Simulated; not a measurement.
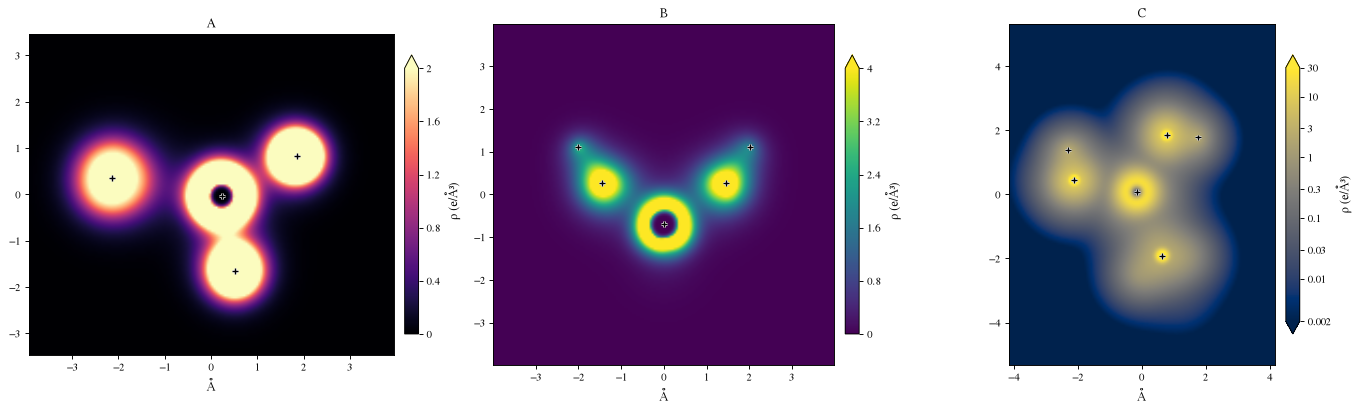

The electron density of 3 systems, each on a plane through atoms (crosses mark nuclei in the plane).

Computed with an electronic-structure code, isolated molecule in a Gaussian basis; Kohn-Sham density functional theory, functional PBE0.

System 1: ClFH2MoO3, the plane of atoms Cl1, Mo3 and O4. Geometry: PBE0-D4/def2-SVP; core potentials replace the inner electrons of Mo.

```xyz
8

Cl   -1.0250    1.7352   -0.0908
F     1.2039   -1.5287   -0.8254
Mo    0.1757   -0.3320    0.1219
O     0.0327   -0.8823    1.6654
O     1.5639    0.8781    0.2639
O    -1.3893   -0.9317   -0.6550
H     1.5482    1.8151    0.0274
H    -2.0631   -0.3983   -1.0971
```

System 2: C2H7InO2, the plane of atoms In3, O5 and H12. Geometry: PBE0-D4/def2-SVP; core potentials replace the inner electrons of In.

```xyz
12

C    -1.6662    0.6050   -0.6388
C    -0.2136    1.0235   -0.4424
In    1.0436   -0.5416    0.3487
O     1.3584   -1.1142    2.2474
O     2.1199   -1.7473   -0.8266
H    -2.2611    1.4293   -1.0673
H    -2.1506    0.3190    0.3082
H    -1.7617   -0.2503   -1.3256
H    -0.1309    1.8853    0.2375
H     0.2512    1.3163   -1.3963
H     0.8882   -0.5780    2.8948
H     2.5997   -2.4019   -0.3056
```

System 3: ClH4N3W, the plane of atoms W5, N3 and H7. Geometry: PBE0-D4/def2-SVP; core potentials replace the inner electrons of W.

```xyz
9

Cl    1.5344    1.7831    1.4419
N    -1.1870    1.2224   -0.3862
N     1.2322   -0.1368   -1.2570
N    -0.3195   -1.2370    1.0061
W     0.2635    0.3792    0.1028
H    -1.8471    1.6550   -1.0240
H     1.5043   -0.2279   -2.2304
H     0.1497   -2.1332    0.9143
H    -1.2420   -1.3511    1.4155
```

> Match each panel to its system.

Panel A is system 1, ClFH2MoO3: the plane holds Cl, F, Mo and O. Mo–O (1.64 Å): ρ is about 2.2 e/Å³ halfway. Panel B is system 3, ClH4N3W: the plane holds N, W and H. W–N (1.75 Å): ρ is about 1.6 e/Å³ halfway. Panel C is system 2, C2H7InO2: the plane holds C, In, O and H. In–O (2.00 Å): ρ is about 0.7 e/Å³ halfway.

Timing: 3 timed runs behind this (inputs of 8 to 12 atoms) needed 7.5 to 11 s of wall time each, on 2 threads of Arm Neoverse V1. Launch command: `dft run input.yaml --threads 2 --pin off --max-ram 5220MiB --events-out events.jsonl --progress --plain --runs-dir runs`. The hosts were shared, so the times are rough. The program was a development build.
